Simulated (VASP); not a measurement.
# Chlorine on Cu(100), by site

One chlorine atom for every 4 surface atoms of Cu(100), relaxed over three sites of a slab four layers thick. A PBEsol calculation by VASP (a plane-wave cutoff of 330 eV and 5 × 5 × 1 k-points). The lines show the states on the chlorine atom, the grey areas the mean over the Cu atoms of the surface layer.

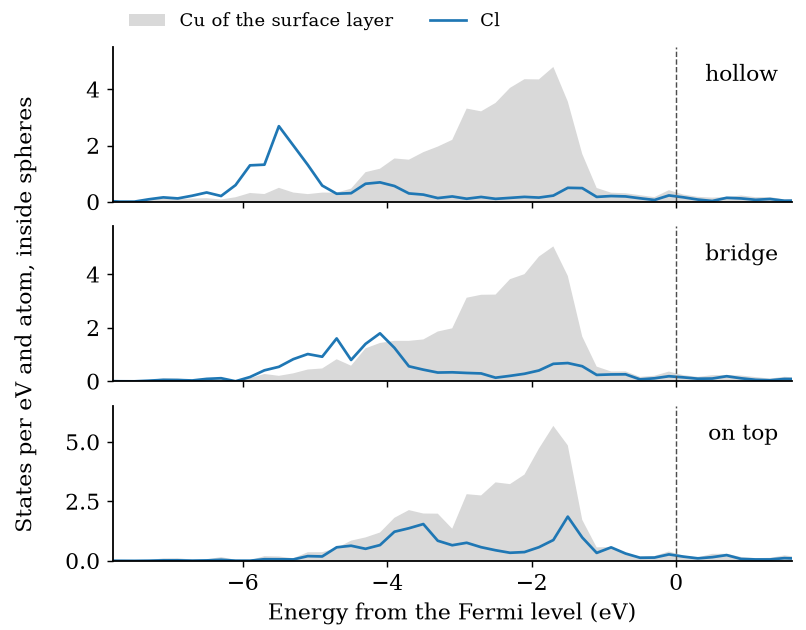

| site | energy above the lowest (eV) | shortest Cl–Cu distance (Å) | centre of the Cl states from −8 to 0 eV (eV) |
| --- | --- | --- | --- |
| hollow | 0.00 | 2.43 | −4.6 |
| bridge | 0.12 | 2.24 | −3.8 |
| on top | 0.55 | 2.12 | −2.8 |

Of these sites the hollow site has the lowest energy, 0.12 eV below the next, bridge. The centre of the chlorine states between −8 and 0 eV moves from −4.6 eV (hollow) to −2.8 eV (on top).

Measured cost of the runs behind these results (VASP, SCF, PBEsol, Cu16Cl, 17 atoms, k-mesh 5×5×1, cutoff 330 eV): 3 runs, 28 to 41 s each, on 4 MPI ranks of Intel Xeon 6975P-C (Granite Rapids), shared host.
